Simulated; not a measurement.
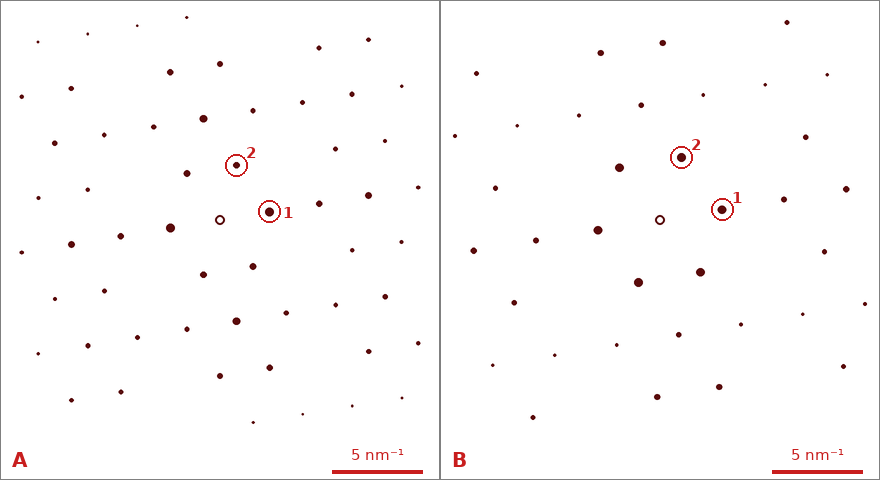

Kinematic electron diffraction patterns (120 kV, B = 0.5 Å², same scale) along [111] of the run's own cell, for the start and the end of one relaxation of TiBr with DFT PBE, scalar-relativistic, plane waves, PAW. k mesh 12×12×8. The start is a generated model structure, and the relaxation ends in the nearest stationary point of its symmetry, not necessarily the ground state. Spot 1 is -1 1 0 and spot 2 is -1 0 1 in both.

Start structure:

```
CELL_PARAMETERS angstrom
4.12280 0.00000 0.00000
-2.06140 3.57045 0.00000
0.00000 0.00000 6.60253
ATOMIC_POSITIONS crystal
Ti 0.33333 0.66667 0.00000
Ti 0.66667 0.33333 0.50000
Br 0.33333 0.66667 0.38210
Br 0.66667 0.33333 0.88210
```

Which pattern belongs to the start structure, and which to the relaxed one?

Answer. A is the start: its cell gives d(1) = 3.570 Å, d(2) = 3.141 Å and an angle of 63.9°. B is the relaxed structure, with d(1) = 2.852 Å (-20.1 %), d(2) = 2.714 Å (-13.6 %) and 61.6°.

Name reflections whose intensity changes strongly on relaxation.

Answer. 1 1 -2 goes from 61 to 12 % of the strongest spot; 2 0 -2 goes from 12 to 2.1 % of the strongest spot; 0 1 -1 goes from 34 to 98 % of the strongest spot.

Summarise the relaxation behind the change.

Answer. The volume changed by -14.7 % to 20.72 Å³ an atom; with the mean shift removed, the atoms moved by up to 0.37 Å relative to the cell; the space group stayed P6_3mc (No. 186); the free energy fell by 490 meV an atom. Relaxed cell: a = 3.294 Å, b = 3.294 Å, c = 8.822 Å, α = 90.00°, β = 90.00°, γ = 120.00°.

Run time: the PBE cell relaxation behind this (4 atoms in its input) took 7.7 min (wall time) on one thread of Intel Xeon 6975P-C (Granite Rapids), with a peak memory of 0.69 GiB. Command: `dft run input.yaml --threads 1 --pin off --max-ram 2560MiB --backend cpu --events-out ev --progress --plain --runs-dir out`. The host was shared, so the time is rough. The program was a development build.
